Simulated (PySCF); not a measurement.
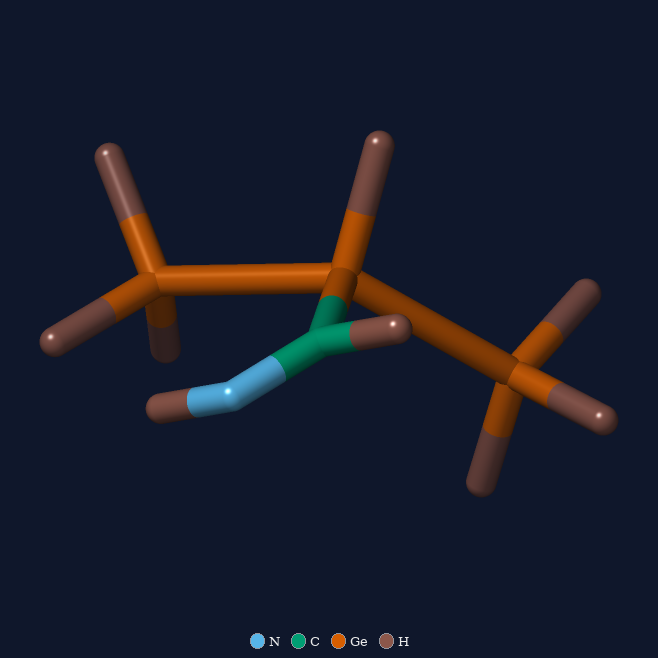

The computed structure is the end point of a GFN2-xTB optimisation. No frequency run is at hand to confirm it as a minimum. Level of theory: CAM-B3LYP/def2-SVPD, gas phase (PySCF 2.14.0). Excitations: vertical, linear response.

Question: Estimate the dipole moment.

Answer: 1.77 D.

Question: Estimate the HOMO–LUMO gap.

Answer: 8.47 eV.

Question: Give the brightest of the 8 lowest singlets at this level.

Answer: 7.20 eV.

Question: Give the lowest vertical singlet excitation at this level.

Answer: 4.37 eV.

The geometry is semi-empirical. Around Ge such bond lengths and angles can be off by a tenth of an ångström or more and by several degrees, and values that hang on the shape move with them.

Run time: the TDDFT CAM-B3LYP/def2-SVPD run behind this (14 atoms in its input) needed 86 s (wall time) on one thread of Arm Neoverse V1, with a peak memory of 1 GiB. The host was shared with other jobs, which can slow a run.
